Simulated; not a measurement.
# Mo3W: a trial structure relaxed, part 2 of 4

Aim: relax Mo3W from this start, A15 type (Pm-3n, No. 223), and see where it ends.

DFT PBE, scalar-relativistic, plane waves, PAW. Earlier steps stand in the parts before.

### Step 3. Coarse relaxation

File input.yaml:

```yaml
crystal:
  lattice:
    - [4.996891311, 0.0, 0.0]
    - [0.0, 4.996891311, 0.0]
    - [0.0, 0.0, 4.996891311]
  atoms:
    - { symbol: Mo, position: [0.0, 0.5, 0.25] }
    - { symbol: Mo, position: [0.0, 0.5, 0.75] }
    - { symbol: Mo, position: [0.25, 0.0, 0.5] }
    - { symbol: Mo, position: [0.75, 0.0, 0.5] }
    - { symbol: Mo, position: [0.5, 0.75, 0.0] }
    - { symbol: Mo, position: [0.5, 0.25, 0.0] }
    - { symbol: W, position: [0.0, 0.0, 0.0] }
    - { symbol: W, position: [0.5, 0.5, 0.5] }
basis:
  ecutwfc: 420
kpoints:
  mp_grid: { grid: [4, 4, 4] }
hamiltonian:
  xc: pbe
scf:
  occupations: { method: gaussian, width: 0.1 }
  lower_state_search: "off"
output:
  forces: true
  stress: true
  eigenvalues: true
relax:
  adjacent_minimum: "off"
  f_tol: 0.04
  max_steps: 70
  cell: { stress_tol: 0.4 }
```

Started as:

```console
$ dft run input.yaml --threads 1 --pin off --max-ram 2560MiB --backend cpu --events-out ev --progress --plain --runs-dir out
```

Log:

```text
Warning: RAYON_NUM_THREADS=1 ignored (pool sized by the plan → 1); use --threads N
Engine: dft, aarch64-unknown-linux-gnu
Pseudopotentials: kind: paw
Pseudopotential: Mo, paw, valence charge 14, recommended cutoff 420 eV (normal), Mo.paw
Pseudopotential: W, paw, valence charge 14, recommended cutoff 420 eV (normal), W.paw
Functional definition: PBE
  parameter kappa = 0.804
  parameter beta = 0.06672455060314922
  exchange = pbe_x(kappa = kappa, mu = beta*pi^2/3)
  correlation = pbe_c(beta = beta)
Crystal: 8 atoms, lattice volume = 124.767 Å³
Basis set: ecut = 420 eV, 2469 PW (Γ), exchange–correlation on 72×72×72 points (8 copies of the dense FFT grid, shifted against one another)
Bands: 68, of which v1, the nominal top of the filled ones, is band 56 counted from 1 (55 counted from 0)
Symmetry: 48 space group operations
Space group: Pm-3n (ITA 223), of the structure as read, at distance tolerance 5.0e-5 Å
k-points: 10 of 64
Non-local potential: Mo, projectors of the file, l = 0: 3, l = 1: 2, l = 2: 2, l = 3: 1
Non-local potential: W, projectors of the file, l = 0: 3, l = 1: 2, l = 2: 2, l = 3: 1
PAW form: soft (Blöchl's): semilocal exchange-correlation on the pseudo side does not see the compensation charge
PAW one-centre angular grid: Mo, 590 points (default); XC on 64 Gauss nodes
PAW one-centre angular grid: W, 590 points (default); XC on 64 Gauss nodes
Initial density: superposition of atomic densities (neutral atoms: chi_scale 0, normalization atom), corrected by the library's trained network
Initial wavefunctions: pseudopotential atomic-orbital guess
Functional: x = pbe(κ = 0.804, μ = 0.2195149727645171), c = pbe(β = 0.06672455060314922)
SCF iter   1: F=—  HF=-50504.964085 eV  |F-HF|=—  |Δ(HF+E_count)|=         —  Δρ=5.36e-3  dr2=4.56e-2  ethr=1.77e-3  ⟨swp⟩=4.4  Hψ=2558  notcnv=0
preconditioner: auto → Kerker (q_TF=auto, 2.680 Å⁻¹)  [metal: Δε(μ)=0.068 eV  Ē_g=4.467 eV  σ=0.100 eV  W_gap=0.35  n_scr=32 (ndim 8)  ℏωp=23.0 eV  f_vac=0.000  D(μ)=4.26/eV (n_scr^D=26)]
SCF iter   2: F=—  HF=-50504.958265 eV  |F-HF|=—  |Δ(HF+E_count)|=   5.82e-3  Δρ=2.84e-3  dr2=1.01e-2  ethr=4.08e-5  ⟨swp⟩=1.0  Hψ=790  notcnv=0
SCF iter   3: F=—  HF=-50504.956491 eV  |F-HF|=—  |Δ(HF+E_count)|=   1.77e-3  Δρ=4.82e-4  dr2=2.03e-4  ethr=9.03e-6  ⟨swp⟩=2.0  Hψ=846  notcnv=0
SCF iter   4: F=—  HF=-50504.956453 eV  |F-HF|=—  |Δ(HF+E_count)|=   3.76e-5  Δρ=6.11e-5  dr2=4.73e-6  ethr=1.81e-7  ⟨swp⟩=2.0  Hψ=867  notcnv=0
SCF iter   5: F=—  HF=-50504.956432 eV  |F-HF|=—  |Δ(HF+E_count)|=   2.10e-5  Δρ=1.38e-5  dr2=2.03e-7  ethr=4.23e-9  ⟨swp⟩=2.1  Hψ=922  notcnv=0
SCF iter   6: F=-50504.956432 eV  HF=-50504.956432 eV  |F-HF|=5.09e-10  |Δ(HF+E_count)|=   4.88e-8  Δρ=2.49e-6  dr2=5.01e-9  ethr=8.93e-11  ⟨swp⟩=8.1  Hψ=2412  notcnv=0
SCF 1 converged in 6 iterations: F = -50504.956432 eV  dr2 = 5.01e-9
relax step   1: F+E_penalty+E_count = -50504.95643222 eV  Δ(F+E_penalty+E_count) = +0.000e0 eV  max|allowed force component| = 2.494e-17 eV/Å  Δτ_max = 0.0000 Å  P = +9.808 GPa  Ω = 124.767 Å³  (6 SCF iters, dr2 threshold 1.00e-7 eV, accepted)
Crystal: 8 atoms, lattice volume = 139.556 Å³
Basis set: ecut = 420 eV, 2777 PW (Γ), exchange–correlation on 72×72×72 points (8 copies of the dense FFT grid, shifted against one another)
Initial density: handed on by an earlier stage of this run
Initial wavefunctions: those handed on with the density
iter 1 solved again at ethr=3.67e-4 eV; its pass at ethr=3.10e-3 eV (dr2=4.11e-1 eV) is discarded
SCF iter   1: F=—  HF=-50504.511669 eV  |F-HF|=—  |Δ(HF+E_count)|=         —  Δρ=1.15e-2  dr2=4.05e-1  ethr=3.67e-4  ⟨swp⟩=1.1  Hψ=3105  notcnv=0
preconditioner: auto → Kerker (q_TF=auto, 2.630 Å⁻¹)  [metal: Δε(μ)=0.054 eV  Ē_g=3.914 eV  σ=0.100 eV  W_gap=0.29  n_scr=32 (ndim 8)  ℏωp=21.8 eV  f_vac=0.000  D(μ)=3.50/eV (n_scr^D=26)]
SCF iter   2: F=—  HF=-50504.476740 eV  |F-HF|=—  |Δ(HF+E_count)|=   3.49e-2  Δρ=5.22e-3  dr2=6.32e-2  ethr=3.62e-4  ⟨swp⟩=2.0  Hψ=730  notcnv=0
SCF iter   3: F=—  HF=-50504.473401 eV  |F-HF|=—  |Δ(HF+E_count)|=   3.34e-3  Δρ=1.21e-3  dr2=9.60e-4  ethr=5.65e-5  ⟨swp⟩=2.0  Hψ=888  notcnv=0
SCF iter   4: F=—  HF=-50504.473667 eV  |F-HF|=—  |Δ(HF+E_count)|=   2.66e-4  Δρ=1.69e-4  dr2=5.79e-5  ethr=8.57e-7  ⟨swp⟩=2.5  Hψ=1161  notcnv=0
SCF iter   5: F=—  HF=-50504.473746 eV  |F-HF|=—  |Δ(HF+E_count)|=   7.91e-5  Δρ=3.20e-5  dr2=2.48e-6  ethr=5.17e-8  ⟨swp⟩=2.0  Hψ=910  notcnv=0
SCF iter   6: F=-50504.473746 eV  HF=-50504.473746 eV  |F-HF|=1.37e-8  |Δ(HF+E_count)|=   1.88e-7  Δρ=4.10e-6  dr2=2.51e-8  ethr=7.14e-10  ⟨swp⟩=7.0  Hψ=2582  notcnv=0
SCF 2 converged in 6 iterations: F = -50504.473746 eV  dr2 = 2.51e-8
relax step   2: F+E_penalty+E_count = -50504.47374596 eV  Δ(F+E_penalty+E_count) = +4.827e-1 eV  max|allowed force component| = 3.549e-17 eV/Å  Δτ_max = 0.0000 Å  P = -17.461 GPa  Ω = 139.556 Å³  energy of the carried Pulay correction = -4.933e-3 eV  (6 SCF iters, dr2 threshold 8.00e-7 eV, rejected (line search))
Crystal: 8 atoms, lattice volume = 129.711 Å³
Basis set: ecut = 420 eV, 2517 PW (Γ), exchange–correlation on 72×72×72 points (8 copies of the dense FFT grid, shifted against one another)
iter 1 solved again at ethr=1.29e-4 eV; its pass at ethr=3.10e-3 eV (dr2=1.44e-1 eV) is discarded
SCF iter   1: F=—  HF=-50505.096646 eV  |F-HF|=—  |Δ(HF+E_count)|=         —  Δρ=7.33e-3  dr2=1.45e-1  ethr=1.29e-4  ⟨swp⟩=1.0  Hψ=3659  notcnv=0
preconditioner: auto → Kerker (q_TF=auto, 2.662 Å⁻¹)  [metal: Δε(μ)=0.063 eV  Ē_g=4.279 eV  σ=0.100 eV  W_gap=0.34  n_scr=32 (ndim 8)  ℏωp=22.6 eV  f_vac=0.000  D(μ)=3.69/eV (n_scr^D=26)]
SCF iter   2: F=—  HF=-50505.084614 eV  |F-HF|=—  |Δ(HF+E_count)|=   1.20e-2  Δρ=3.52e-3  dr2=2.61e-2  ethr=1.29e-4  ⟨swp⟩=1.7  Hψ=710  notcnv=0
SCF iter   3: F=—  HF=-50505.082582 eV  |F-HF|=—  |Δ(HF+E_count)|=   2.03e-3  Δρ=7.04e-4  dr2=4.40e-4  ethr=2.33e-5  ⟨swp⟩=2.0  Hψ=828  notcnv=0
SCF iter   4: F=—  HF=-50505.082623 eV  |F-HF|=—  |Δ(HF+E_count)|=   4.20e-5  Δρ=8.01e-5  dr2=7.75e-6  ethr=3.93e-7  ⟨swp⟩=2.1  Hψ=907  notcnv=0
SCF iter   5: F=—  HF=-50505.082610 eV  |F-HF|=—  |Δ(HF+E_count)|=   1.34e-5  Δρ=1.01e-5  dr2=1.56e-7  ethr=6.92e-9  ⟨swp⟩=2.0  Hψ=911  notcnv=0
SCF iter   6: F=-50505.082610 eV  HF=-50505.082610 eV  |F-HF|=5.38e-10  |Δ(HF+E_count)|=   8.80e-9  Δρ=1.43e-6  dr2=1.87e-9  ethr=4.57e-12  ⟨swp⟩=7.3  Hψ=2919  notcnv=0
SCF 3 converged in 6 iterations: F = -50505.082610 eV  dr2 = 1.87e-9
relax step   3: F+E_penalty+E_count = -50505.08261008 eV  Δ(F+E_penalty+E_count) = -1.262e-1 eV  max|allowed force component| = 2.197e-17 eV/Å  Δτ_max = 0.0000 Å  P = -1.162 GPa  Ω = 129.711 Å³  energy of the carried Pulay correction = -1.713e-3 eV  (6 SCF iters, accepted)
Crystal: 8 atoms, lattice volume = 129.169 Å³
iter 1 solved again at ethr=5.03e-7 eV; its pass at ethr=3.10e-3 eV (dr2=5.64e-4 eV) is discarded
SCF iter   1: F=—  HF=-50505.084925 eV  |F-HF|=—  |Δ(HF+E_count)|=         —  Δρ=4.25e-4  dr2=4.95e-4  ethr=5.03e-7  ⟨swp⟩=2.0  Hψ=2860  notcnv=0
preconditioner: auto → Kerker (q_TF=auto, 2.664 Å⁻¹)  [metal: Δε(μ)=0.064 eV  Ē_g=4.289 eV  σ=0.100 eV  W_gap=0.32  n_scr=32 (ndim 8)  ℏωp=22.6 eV  f_vac=0.000  D(μ)=3.48/eV (n_scr^D=26)]
SCF iter   2: F=—  HF=-50505.084877 eV  |F-HF|=—  |Δ(HF+E_count)|=   4.82e-5  Δρ=2.01e-4  dr2=8.53e-5  ethr=4.42e-7  ⟨swp⟩=1.8  Hψ=712  notcnv=0
SCF iter   3: F=—  HF=-50505.084870 eV  |F-HF|=—  |Δ(HF+E_count)|=   7.11e-6  Δρ=4.15e-5  dr2=1.84e-6  ethr=7.62e-8  ⟨swp⟩=2.0  Hψ=824  notcnv=0
iter 4 did not close the SCF: its close was put off for the readings that it lacked (scf_convergence_deferred on its scf_iter line)
SCF iter   4: F=-50505.084870 eV  HF=-50505.084870 eV  |F-HF|=2.10e-8  |Δ(HF+E_count)|=   7.67e-8  Δρ=5.82e-6  dr2=3.86e-8  ethr=1.64e-9  ⟨swp⟩=2.0  Hψ=906  notcnv=0
iter 5 did not close the SCF: its close was put off for the readings that it lacked (scf_convergence_deferred on its scf_iter line)
SCF iter   5: F=-50505.084870 eV  HF=-50505.084870 eV  |F-HF|=2.11e-10  |Δ(HF+E_count)|=   1.68e-9  Δρ=7.33e-7  dr2=5.63e-10  ethr=3.44e-11  ⟨swp⟩=2.0  Hψ=886  notcnv=0
SCF iter   6: F=-50505.084870 eV  HF=-50505.084870 eV  |F-HF|=0.00e0  |Δ(HF+E_count)|=  2.91e-11  Δρ=1.11e-7  dr2=2.54e-11  ethr=1.00e-12  ⟨swp⟩=1.2  Hψ=1696  notcnv=0
SCF 4 converged in 6 iterations: F = -50505.084870 eV  dr2 = 2.54e-11
relax step   4: F+E_penalty+E_count = -50505.08486968 eV  Δ(F+E_penalty+E_count) = -2.260e-3 eV  max|allowed force component| = 2.082e-17 eV/Å  Δτ_max = 0.0000 Å  P = -0.061 GPa  Ω = 129.169 Å³  energy of the carried Pulay correction = -1.528e-3 eV  (6 SCF iters, dr2 threshold 8.00e-7 eV, accepted)
Initial wavefunctions: pseudopotential atomic-orbital guess (no wavefunctions were taken with the density)
iter 1 solved again at ethr=3.31e-9 eV; its pass at ethr=3.10e-3 eV (dr2=3.71e-6 eV) is discarded
SCF iter   1: F=—  HF=-50505.086316 eV  |F-HF|=—  |Δ(HF+E_count)|=         —  Δρ=1.50e-4  dr2=1.77e-6  ethr=3.31e-9  ⟨swp⟩=3.8  Hψ=4690  notcnv=0
preconditioner: auto → Kerker (q_TF=auto, 2.664 Å⁻¹)  [metal: Δε(μ)=0.065 eV  Ē_g=4.289 eV  σ=0.100 eV  W_gap=0.33  n_scr=32 (ndim 8)  ℏωp=22.6 eV  f_vac=0.000  D(μ)=3.45/eV (n_scr^D=26)]
SCF iter   2: F=—  HF=-50505.086336 eV  |F-HF|=—  |Δ(HF+E_count)|=   1.91e-5  Δρ=7.75e-5  dr2=4.72e-7  ethr=1.58e-9  ⟨swp⟩=1.0  Hψ=680  notcnv=0
iter 3 did not close the SCF: its close was put off for the readings that it lacked (scf_convergence_deferred on its scf_iter line)
SCF iter   3: F=-50505.086345 eV  HF=-50505.086345 eV  |F-HF|=6.11e-10  |Δ(HF+E_count)|=   8.96e-6  Δρ=1.85e-6  dr2=1.21e-9  ethr=4.21e-10  ⟨swp⟩=3.0  Hψ=1301  notcnv=0
iter 4 did not close the SCF: its close was put off for the readings that it lacked (scf_convergence_deferred on its scf_iter line)
SCF iter   4: F=-50505.086345 eV  HF=-50505.086345 eV  |F-HF|=3.64e-11  |Δ(HF+E_count)|=  6.33e-10  Δρ=4.54e-7  dr2=1.12e-10  ethr=1.08e-12  ⟨swp⟩=2.5  Hψ=1160  notcnv=0
iter 5 did not close the SCF: its close was put off for the readings that it lacked (scf_convergence_deferred on its scf_iter line)
SCF iter   5: F=-50505.086345 eV  HF=-50505.086345 eV  |F-HF|=7.28e-12  |Δ(HF+E_count)|=  4.37e-11  Δρ=4.80e-8  dr2=1.68e-12  ethr=1.00e-12  ⟨swp⟩=1.0  Hψ=680  notcnv=0
iter 6 did not close the SCF: its close was put off for the readings that it lacked (scf_convergence_deferred on its scf_iter line)
SCF iter   6: F=-50505.086345 eV  HF=-50505.086345 eV  |F-HF|=1.46e-11  |Δ(HF+E_count)|=    0.00e0  Δρ=7.81e-9  dr2=2.60e-14  ethr=1.00e-12  ⟨swp⟩=1.0  Hψ=680  notcnv=0
SCF iter   7: F=-50505.086345 eV  HF=-50505.086345 eV  |F-HF|=1.46e-11  |Δ(HF+E_count)|=  1.46e-11  Δρ=1.61e-9  dr2=1.68e-15  ethr=1.00e-12  ⟨swp⟩=1.1  Hψ=1413  notcnv=0
SCF 5 converged in 7 iterations: F = -50505.086345 eV  dr2 = 1.68e-15
relax step   5: F+E_penalty+E_count = -50505.08634453 eV  Δ(F+E_penalty+E_count) = -1.475e-3 eV  max|allowed force component| = 2.320e-17 eV/Å  Δτ_max = 0.0000 Å  P = -0.067 GPa  Ω = 129.169 Å³  stress off target by 6.69e-2 GPa  SCF on the basis re-selected at this cell (its energy is not comparable with the rows above)  (7 SCF iters)
basis re-selected at this cell: Δ(F+E_penalty+E_count) = -1.475e-3 eV, ΔP = -0.006 GPa vs the last step (what re-selecting the basis moved, of the pressure what is left beyond the Pulay correction that the steps carried, after the strain that the cell walked since its last selection, with what the two solves' SCF thresholds leave and, on support functions, any second-order correction that the steps lacked; it is no measure of the basis error at this ecutwfc). This SCF's stress stands 6.69e-2 GPa from its target on what of the cell is left free (relax.cell.stress_tol is 4.00e-1 GPa) and its largest allowed force component is 2.32e-17 eV/Å (relax.f_tol is 4.00e-2 eV/Å): within both
SCF converged after 7 iterations
Free energy (F): -50505.086345 eV
Harris-Foulkes:  -50505.086345 eV  (|F-HF|=1.46e-11)
Internal energy: -50505.069075 eV  (E = F + TS)
E sigma→0 (E₀):  -50505.077710 eV
Entropy (-TS):   -0.017270 eV (-2.159 meV/atom)
Fermi energy:    20.599298 eV
--- Per-component energies (eV) ---
  E_band       = -570.174567
  E_kinetic    = 3539.387704
  E_local      = -6124.328010  (includes V_loc(G=0)·N_el)
  E_nonlocal   = 856.066197
  E_hartree    = 2060.236236
  E_xc         = -1633.243830
  E_vxc        = -1849.541743  (∫ρ·V_xc dr)
  E_paw        = -36331.618947  (= ΣΔE_a)
  E_vpaw       = -1112.231308  (= ΣTr[D̂ρ^β])
  E_aug_tail   = 0.000124  (compensation charges beyond the density's cutoff)
  E_ewald      = -12871.568548
  E_smearing   = -0.017270  (= −TS)
  E_closure    = 0.000000  (closes the sum)
  Σ components = -50505.086345   (vs F -50505.086345, Δ=0.00e0)
--- Forces (eV/Å), atoms counted from 1 ---
  atom   1  Mo    -0.00000000     0.00000000    -0.00000000
  atom   2  Mo     0.00000000    -0.00000000     0.00000000
  atom   3  Mo     0.00000000     0.00000000     0.00000000
  atom   4  Mo    -0.00000000    -0.00000000    -0.00000000
  atom   5  Mo     0.00000000    -0.00000000     0.00000000
  atom   6  Mo    -0.00000000     0.00000000    -0.00000000
  atom   7  W      0.00000000     0.00000000     0.00000000
  atom   8  W     -0.00000000    -0.00000000    -0.00000000
  max |Σ_I F_I| component: 1.79e-17 eV/Å
--- Stress (GPa, compression-positive) ---
       -0.066886       0.000000       0.000000
        0.000000      -0.066886      -0.000000
        0.000000      -0.000000      -0.066886
  P = ⅓ Tr σ = -0.0669 GPa (-0.669 kbar)
--- Band table (eV; the first three rows and the last of 10) ---
  k-point 0: bands = ["-53.0310", "-53.0305", "-40.5409", "-40.4677", "-40.4677", "-40.2343", "-40.2343", "-40.2343", "-17.3605", "-17.3605", "-17.3605", "-17.3305", "-17.3305", "-17.3305", "-15.4520", "-15.4520", "-15.3000", "-14.6509", "-14.6509", "-14.6509", "-14.3726", "-14.3726", "-14.3726", "-14.3165", "-14.3165", "-14.3165", "-14.2615", "-14.2615", "-14.2615", "-13.6227", "-13.6227", "-13.6227", "13.0221", "15.7970", "15.7970", "16.0562", "16.5591", "16.5591", "16.5591", "17.0459", "17.4312", "17.4312", "17.4312", "17.8967", "17.8967", "17.8967", "17.9959", "18.7472", "18.7472", "19.1302", "19.1302", "19.3870", "19.3870", "19.3870", "20.1994", "20.1994", "20.1994", "21.6708", "21.6708", "21.6708", "21.8145", "21.8145", "21.8145", "22.3985", "22.3985", "22.7361", "22.7361", "23.6738"]
  k-point 1: bands = ["-53.0309", "-53.0306", "-40.5245", "-40.4760", "-40.4403", "-40.2720", "-40.2343", "-40.2343", "-17.3596", "-17.3596", "-17.3421", "-17.3368", "-17.3368", "-17.3242", "-15.4280", "-15.3870", "-15.1379", "-14.6544", "-14.6544", "-14.6197", "-14.3918", "-14.3797", "-14.3797", "-14.3565", "-14.2865", "-14.2865", "-14.2779", "-14.2718", "-14.2718", "-13.9022", "-13.6241", "-13.6241", "13.5399", "15.4127", "15.7659", "16.1673", "16.6185", "16.6185", "16.9222", "17.2077", "17.2077", "17.2268", "17.4617", "17.4782", "17.8381", "18.0865", "18.0865", "18.4487", "19.0547", "19.2167", "19.3081", "19.3081", "19.4593", "19.6543", "20.1024", "20.1024", "20.5490", "20.6670", "21.4625", "21.4625", "21.7451", "22.3242", "22.3242", "22.3642", "22.4516", "22.5159", "23.7621", "23.7669"]
  k-point 2: bands = ["-53.0307", "-53.0307", "-40.4973", "-40.4973", "-40.3601", "-40.3601", "-40.2343", "-40.2343", "-17.3589", "-17.3589", "-17.3427", "-17.3427", "-17.3208", "-17.3208", "-15.3941", "-15.3941", "-14.6579", "-14.6579", "-14.5559", "-14.5559", "-14.5194", "-14.5194", "-14.3783", "-14.3783", "-14.3173", "-14.3173", "-14.2867", "-14.2867", "-14.2607", "-14.2607", "-13.6255", "-13.6255", "14.7642", "14.7642", "15.6118", "15.6118", "16.6748", "16.6748", "16.9676", "16.9676", "17.1283", "17.1283", "17.6150", "17.6150", "18.2590", "18.2590", "18.3586", "18.3586", "19.3269", "19.3269", "19.5508", "19.5508", "19.5604", "19.5604", "19.8506", "19.8506", "20.8821", "20.8821", "21.0920", "21.0920", "21.5283", "21.5283", "22.0517", "22.0517", "22.9730", "22.9730", "23.0753", "23.0753"]
  k-point 9: bands = ["-53.0307", "-53.0307", "-40.3653", "-40.3653", "-40.3653", "-40.3653", "-40.3653", "-40.3653", "-17.3272", "-17.3272", "-17.3272", "-17.3272", "-17.3272", "-17.3272", "-14.6521", "-14.6521", "-14.5796", "-14.5796", "-14.5796", "-14.5796", "-14.5796", "-14.5796", "-14.3613", "-14.3613", "-14.3613", "-14.3613", "-14.3613", "-14.3613", "-14.3232", "-14.3232", "-14.3232", "-14.3232", "16.3737", "16.3737", "16.3737", "16.3737", "16.3737", "16.3737", "16.4196", "16.4196", "17.4695", "17.4695", "17.4695", "17.4695", "18.3193", "18.3193", "18.3193", "18.3193", "18.3193", "18.3193", "19.5668", "19.5668", "19.5668", "19.5668", "19.5668", "19.5668", "21.4967", "21.4967", "21.4967", "21.4967", "21.4967", "21.4967", "23.1641", "23.1641", "23.1641", "23.1641", "23.1641", "23.1641"]
--- Relaxed structure (4 steps of the walk, 3 accepted, 1 SCFs on fresh bases) ---
  F+E_penalty+E_count = -50505.08634453 eV   max|allowed force component| = 2.320e-17 eV/Å   (the final SCF, on the basis selected at the relaxed cell)
  cell:  # Å, volume = 129.1687 Å³
    - [5.054975835295042, 2.5679065925163143e-34, 6.419766481290786e-34]
    - [2.5679065925163143e-34, 5.054975835295042, -6.419766481290786e-35]
    - [6.419766481290786e-34, -6.419766481290786e-35, 5.054975835295042]
  atoms:
    - { symbol: Mo, position: [2.719433713835615e-36, 0.5, 0.25] }
    - { symbol: Mo, position: [1.1134936198519726e-36, 0.5, 0.75] }
    - { symbol: Mo, position: [0.25, 4.566264821916824e-35, 0.5] }
    - { symbol: Mo, position: [0.75, -3.6240296573998485e-35, 0.5] }
    - { symbol: Mo, position: [0.5, 0.75, 6.147739422281161e-37] }
    - { symbol: Mo, position: [0.5, 0.25, 2.22071403621178e-36] }
    - { symbol: W, position: [-3.528676964319568e-36, -3.7200096708293416e-36, 6.147739422281203e-37] }
    - { symbol: W, position: [0.5, 0.5, 0.5] }
```

It took 30 s on 1 thread of Arm Neoverse V2, shared host; peak memory 0.42 GiB.

The steps of the relaxation:

| step | energy from step 1 (eV/cell) | largest force component (eV/Å) | pressure (GPa) | volume (Å³) |
| --- | --- | --- | --- | --- |
| 1 | 0.0000 | 0.0000 | 9.81 | 124.77 |
| 2 | 0.4827 | 0.0000 | -17.46 | 139.56 |
| 3 | -0.1262 | 0.0000 | -1.16 | 129.71 |
| 4 | -0.1284 | 0.0000 | -0.06 | 129.17 |
| 5 | -0.1299 | 0.0000 | -0.07 | 129.17 |

Step 1 is the start. Step 5 repeats the geometry before it on a plane-wave basis chosen anew for that cell, so its energy need not be comparable with the rows above. Step 2 was tried and not accepted.

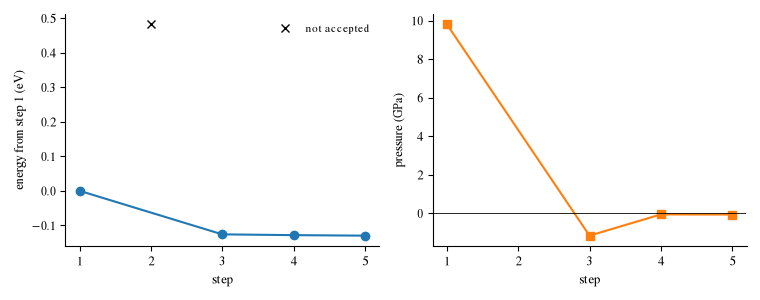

Energy and pressure along the relaxation.

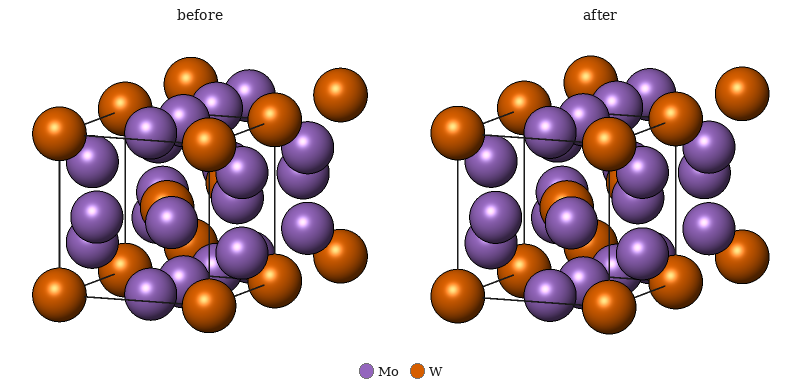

The structure before (left) and after (right) the relaxation, drawn at the same scale. The change is too small to see at this scale.

|  | before | after | change |
| --- | --- | --- | --- |
| a (Å) | 4.997 | 5.055 | +1.2 % |
| b (Å) | 4.997 | 5.055 | +1.2 % |
| c (Å) | 4.997 | 5.055 | +1.2 % |
| volume (Å³/atom) | 15.60 | 16.15 | +3.5 % |
| shortest distance (Å) | 2.498 | 2.527 | +1.2 % |
| space group (0.01 Å) | Pm-3n | Pm-3n | same |

Forces and stress were held to the start's 48 operations: a distortion of lower symmetry was not tested.

[end of part 2 of 4]
